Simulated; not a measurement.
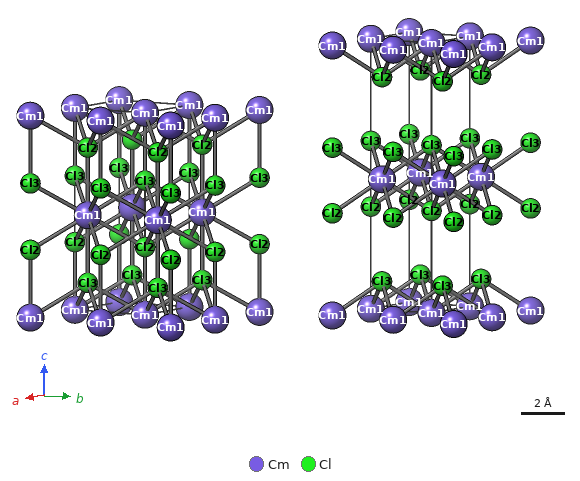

Two geometries of solid CmCl2 (built on the MoSi2 type) (coarse preliminary run), drawn at one scale. One is the start of a relaxation, the other its converged end. A ball-and-stick model of the conventional cell (2 times the calculation's cell), repeated 2 × 2 × 1 with one cell outlined, seen from a free direction. Lengths and directions refer to the drawn axes.

Method: DFT LDA, scalar-relativistic, plane waves, PAW. (plane-wave cutoff 420 eV; k-point mesh 6 × 6 × 6; occupations gaussian; smearing width 0.05 eV; collinear spin; cell relaxed at fixed volume; force threshold 0.04 eV/Å; at most 40 steps)

Q: Which one is relaxed?

A: The right one is the relaxed one. The largest moves relative to the cell, 0.55 Å, are those of Cl2 and Cl3. Cl3 goes along −c. Cm stays in place. The drawn cell changes at constant volume: a = b 3.913 → 3.384 Å (−13.5 %), c 9.578 → 12.809 Å (+33.7 %). Some distances before and after: Cm1–Cl2 3.212 → 4.847 Å, Cm1–Cl2 (another image) 3.185 → 2.855 Å. Bonds break: Cm1–Cl2 (3.21 → 4.85 Å), Cm1–Cl3 (3.21 → 4.85 Å). Among the angles between lasting bonds that change: Cm1–Cl2–Cm1 120.6° → 113.9°, Cm1–Cl2–Cm1 75.8° → 72.7°. The space group stays I4/mmm (No. 139). After 9 accepted moves (11 points after the start) the energy has fallen by 253 meV per atom. Largest force component: 0.84 eV/Å at the start, 0.011 eV/Å at the end. Pressure: −10.07 GPa at the start and −0.91 GPa at the end. The SCF was repeated twice at an unchanged geometry on a basis and grid sized afresh for the cell, which shifted the energy by 23.2 meV per atom at most. The run may lie on a higher electronic state than the lowest, so the end point isn't shown to be the ground-state structure. The run took 42 s on 4 threads of Arm Neoverse N1 (shared host), peak memory 0.47 GiB.
